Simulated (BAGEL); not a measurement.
**HNO2 (nitrous acid) at FCI/STO-3G (density fitting with qzvpp-jkfit)**

Aim: the vertical ionisation energy of HNO2 (nitrous acid) at FCI/STO-3G (density fitting with qzvpp-jkfit), from 2 runs. 

The calculation is run with BAGEL 1.2.2.

**1. Starting point**

HNO2 has 4 atoms, charge 0, and is taken as a singlet. As SMILES, `O=NO`. The coordinates come from a GFN2-xTB relaxation.

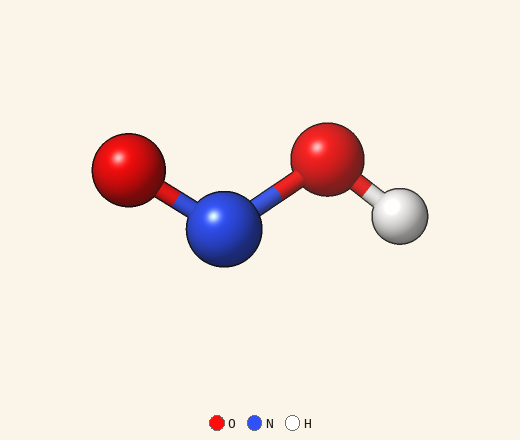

The structure, seen from a chosen angle (oxygen red, nitrogen blue, hydrogen white).

**2. The energy at FCI/STO-3G (density fitting with qzvpp-jkfit)**

Contents of job.json:

```json
{ "bagel": [

{
  "title": "molecule",
  "basis": "sto-3g",
  "df_basis": "qzvpp-jkfit",
  "angstrom": "true",
  "geometry": [
    { "atom": "O", "xyz": [    0.424700,    0.045690,    1.471310 ] },
    { "atom": "N", "xyz": [    0.319310,   -0.411420,    0.387280 ] },
    { "atom": "O", "xyz": [   -0.357270,    0.415910,   -0.505360 ] },
    { "atom": "H", "xyz": [   -0.386730,   -0.050180,   -1.353230 ] }
  ]
},
{ "title": "hf" },
{ "title": "fci", "nstate": 1, "ncore": 3 }

]}
```

On the command line:

```bash
$ BAGEL_NUM_THREADS=1 BAGEL job.json > job.out
```

The log of the run:

```text
* using 1 threads per process

  ===============================================================
  ===============================================================

  *** Geometry ***

  { "atom" : "O", "xyz" : [      0.802567,      0.086342,      2.780373 ] },
  { "atom" : "N", "xyz" : [      0.603408,     -0.777471,      0.731853 ] },
  { "atom" : "O", "xyz" : [     -0.675142,      0.785956,     -0.954992 ] },
  { "atom" : "H", "xyz" : [     -0.730814,     -0.094826,     -2.557234 ] },

  Number of auxiliary basis functions:      249

  Since a DF basis is specified, we compute 2- and 3-index integrals:
    o Being stored without compression. Storage requirement is 0.001 GB

  Number of basis functions:       16
  Number of electrons      :       24

    * METHOD: MOLECULE                             0.06

  *** RHF ***

  === Nuclear Repulsion ===
    69.8154170650

      * DIIS with orbital gradients will be used.

  === RHF iteration (sto-3g) ===
      0       -201.81918195          0.03615424           0.00
      1       -201.87687890          0.02316268           0.00
      2       -201.90445134          0.00334525           0.00
      3       -201.90634117          0.00173714           0.00
      4       -201.90703761          0.00052545           0.00
      5       -201.90711155          0.00012495           0.00
      6       -201.90711479          0.00003646           0.00
      7       -201.90711502          0.00001074           0.00
      8       -201.90711503          0.00000497           0.00
      9       -201.90711503          0.00000130           0.00
     10       -201.90711503          0.00000030           0.00
     11       -201.90711503          0.00000008           0.00
     12       -201.90711503          0.00000002           0.00
     13       -201.90711503          0.00000001           0.00
    * SCF iteration converged.

    * Permanent dipole moment:
           (    0.101684,     0.190503,     0.641438) a.u.

    * METHOD: HF                                   0.10

  ---------------------------
        FCI calculation
  ---------------------------

  Performs exactly the same way as Knowles & Handy 1984 CPL

  o alpha-beta strings
      length:          1430
  o size of the space
      determinant space:  511225
      spin-adapted space: 143143

  o single displacement lists (alpha)
      length:         32175
  o single displacement lists (beta)
      length:         32175

     guess   0:   closed 111111111....        open .............

  === FCI iteration ===

      0  0      -201.90711503     8.51e-04      1.47
      1  0      -202.06851003     4.07e-04      1.44
      2  0      -202.09437644     2.20e-04      1.42
      3  0      -202.10195374     1.05e-04      1.43
      4  0      -202.10367587     5.39e-05      1.45
      5  0      -202.10419659     2.95e-05      1.44
      6  0      -202.10434567     1.83e-05      1.42
      7  0      -202.10439878     1.00e-05      1.39
      8  0      -202.10441574     4.87e-06      1.44
      9  0      -202.10441949     2.62e-06      1.48
     10  0      -202.10442036     1.38e-06      1.47
     11  0      -202.10442061     6.58e-07      1.47
     12  0      -202.10442066     3.52e-07      1.44
     13  0      -202.10442068     1.87e-07      1.44
     14  0      -202.10442068     9.59e-08      1.44
     15  0      -202.10442068     4.64e-08      1.46
     16  0      -202.10442068     2.20e-08      1.46
     17  0      -202.10442068     1.10e-08      1.44
     18  0      -202.10442068     5.51e-09      1.42
     19  0      -202.10442068     2.50e-09      1.49
    ** throwing out 1 trial vectors **
     20  0      -202.10442068     1.25e-09      1.57
    ** throwing out 1 trial vectors **
     21  0      -202.10442068     5.54e-10      1.53
    ** throwing out 1 trial vectors **
     22  0      -202.10442068     2.87e-10      1.44
    ** throwing out 1 trial vectors **
     23  0      -202.10442068     1.46e-10      1.45
    ** throwing out 1 trial vectors **
     24  0 *    -202.10442068     7.40e-11      1.29

     * ci vector, state   0, <S^2> = 0.0000
       222222222....     0.9294893888
       2222222.22...    -0.1145556473
       22222.2222...    -0.1041132051
       22222a2b22...     0.0758826835
       22222b2a22...     0.0758826835
       22222222..2..    -0.0601234506
       2222222abba..     0.0568310387
       2222222baab..     0.0568310387
       2222222b2a...    -0.0508291571
       2222222a2b...    -0.0508291571

    * METHOD: FCI                                 36.73

  ===============================================================
```

Run time: 37 s. Hardware: 1 thread of Arm Neoverse N1, shared host; peak memory 0.92 GiB.

**3. The doublet cation, same level**

Contents of fci.json:

```json
{ "bagel": [

{
  "title": "molecule",
  "basis": "sto-3g",
  "df_basis": "qzvpp-jkfit",
  "angstrom": true,
  "geometry": [
    { "atom": "O", "xyz": [       0.424700,       0.045690,       1.471310 ] },
    { "atom": "N", "xyz": [       0.319310,      -0.411420,       0.387280 ] },
    { "atom": "O", "xyz": [      -0.357270,       0.415910,      -0.505360 ] },
    { "atom": "H", "xyz": [      -0.386730,      -0.050180,      -1.353230 ] }
  ]
},

{ "title": "hf", "charge": 2 },

{ "title": "fci", "nstate": 1, "charge": 1, "ncore": 3, "nspin": 1 }

]}
```

On the command line:

```bash
$ BAGEL_NUM_THREADS=1 BAGEL fci.json > fci.out
```

The log of the run:

```text
* using 1 threads per process

  ===============================================================
  ===============================================================

  *** Geometry ***

  { "atom" : "O", "xyz" : [      0.802567,      0.086342,      2.780373 ] },
  { "atom" : "N", "xyz" : [      0.603408,     -0.777471,      0.731853 ] },
  { "atom" : "O", "xyz" : [     -0.675142,      0.785956,     -0.954992 ] },
  { "atom" : "H", "xyz" : [     -0.730814,     -0.094826,     -2.557234 ] },

  Number of auxiliary basis functions:      249

  Since a DF basis is specified, we compute 2- and 3-index integrals:
    o Being stored without compression. Storage requirement is 0.001 GB

  Number of basis functions:       16
  Number of electrons      :       24

    * METHOD: MOLECULE                             0.06

  *** RHF ***

  === Nuclear Repulsion ===
    69.8154170650

      * DIIS with orbital gradients will be used.

  === RHF iteration (sto-3g) ===
      0       -200.66702047          0.04802257           0.00
      1       -200.73081408          0.04377385           0.00
      2       -200.80804989          0.00801633           0.00
      3       -200.81257159          0.00505573           0.00
      4       -200.81443393          0.00157703           0.00
      5       -200.81493911          0.00042020           0.00
      6       -200.81497984          0.00019944           0.00
      7       -200.81499026          0.00006765           0.00
      8       -200.81499152          0.00004075           0.00
      9       -200.81499208          0.00003276           0.00
     10       -200.81499238          0.00002379           0.00
     11       -200.81499265          0.00001563           0.00
     12       -200.81499280          0.00000597           0.00
     13       -200.81499282          0.00000266           0.00
     14       -200.81499282          0.00000160           0.00
     15       -200.81499282          0.00000087           0.00
     16       -200.81499282          0.00000067           0.00
     17       -200.81499282          0.00000036           0.00
     18       -200.81499282          0.00000026           0.00
     19       -200.81499282          0.00000020           0.00
     20       -200.81499282          0.00000013           0.00
     21       -200.81499282          0.00000006           0.00
     22       -200.81499282          0.00000003           0.00
     23       -200.81499282          0.00000002           0.00
     24       -200.81499282          0.00000001           0.00
     25       -200.81499282          0.00000000           0.00
    * SCF iteration converged.

    * Permanent dipole moment:
           (    0.032382,     0.532350,     0.964419) a.u.

    * METHOD: HF                                   0.12

  ---------------------------
        FCI calculation
  ---------------------------

  Performs exactly the same way as Knowles & Handy 1984 CPL

  o alpha-beta strings
      length:          2002
  o size of the space
      determinant space:  920205
      spin-adapted space: 429429

  o single displacement lists (alpha)
      length:         32175
  o single displacement lists (beta)
      length:         61776

     guess   0:   closed 11111111.....        open ........1....

  === FCI iteration ===

      0  0      -201.57627590     7.10e-04      2.58
      1  0      -201.77926006     3.79e-04      2.54
      2  0      -201.82366393     2.16e-04      2.55
      3  0      -201.83735049     1.12e-04      2.56
      4  0      -201.84102700     6.94e-05      2.53
      5  0      -201.84236205     4.41e-05      2.66
      6  0      -201.84296864     2.99e-05      2.59
      7  0      -201.84323449     1.95e-05      2.60
      8  0      -201.84333375     1.12e-05      2.59
      9  0      -201.84336726     6.31e-06      2.58
     10  0      -201.84337803     3.53e-06      2.54
     11  0      -201.84338162     2.01e-06      2.61
     12  0      -201.84338277     1.29e-06      2.63
     13  0      -201.84338324     8.89e-07      2.60
     14  0      -201.84338342     6.21e-07      2.61
     15  0      -201.84338350     3.42e-07      2.60
     16  0      -201.84338354     2.05e-07      2.55
     17  0      -201.84338355     1.40e-07      2.65
     18  0      -201.84338356     9.01e-08      2.68
     19  0      -201.84338356     5.77e-08      2.61
    ** throwing out 1 trial vectors **
     20  0      -201.84338356     3.35e-08      2.57
    ** throwing out 1 trial vectors **
     21  0      -201.84338356     1.88e-08      2.60
    ** throwing out 1 trial vectors **
     22  0      -201.84338356     1.06e-08      2.53
    ** throwing out 1 trial vectors **
     23  0      -201.84338356     6.26e-09      2.61
    ** throwing out 1 trial vectors **
     24  0      -201.84338356     3.67e-09      2.68
    ** throwing out 1 trial vectors **
     25  0      -201.84338356     2.25e-09      2.67
    ** throwing out 1 trial vectors **
     26  0      -201.84338356     1.27e-09      2.56
    ** throwing out 1 trial vectors **
     27  0      -201.84338356     7.05e-10      2.60
    ** throwing out 1 trial vectors **
     28  0      -201.84338356     3.81e-10      2.50
    ** throwing out 1 trial vectors **
     29  0      -201.84338356     2.01e-10      2.64
    ** throwing out 1 trial vectors **
     30  0      -201.84338356     1.12e-10      2.69
    ** throwing out 1 trial vectors **
     31  0 *    -201.84338356     7.67e-11      2.30

     * ci vector, state   0, <S^2> = 0.7500
       22222222a....     0.8953169325
       2222.222a2...     0.1041331309
       2222a222ab...     0.0973053254
       2222b222aa...    -0.0928586061
       222222ab2a...    -0.0911209960
       2222222.a2...     0.0903784477
       222222aa2b...    -0.0717824301
       222222b2a..a.     0.0665962024
       2222222a.ba..     0.0641147395
       222222b2a.a..    -0.0635062460
       22222b22a.a..     0.0566551568
       22222222..a..    -0.0550521416
       2222222b.aa..     0.0550341086
       2222ba222a...    -0.0545587644
       222222a2a..b.    -0.0537661506
       222222a2b.a..    -0.0531232235
       222a222b2a...     0.0514055652
       2222b2a22a...    -0.0508396575

    * METHOD: FCI                                 83.74

  ===============================================================
```

Run time: 84 s. Hardware: 1 thread of Arm Neoverse N1, shared host; peak memory 1.6 GiB.

**4. Results**

Level: FCI/STO-3G (density fitting with qzvpp-jkfit), 3 core orbitals frozen.

```
                                          quantity          value
                        singlet HNO2: total energy  -202.10442 Eh
                      doublet cation: total energy  -201.84338 Eh
vertical ionisation energy (to the doublet cation)       7.103 eV
```

What this shows: The vertical ionisation energy comes to 7.10 eV (685 kJ/mol). In a minimal basis such a difference can be off by several eV, whatever the method.
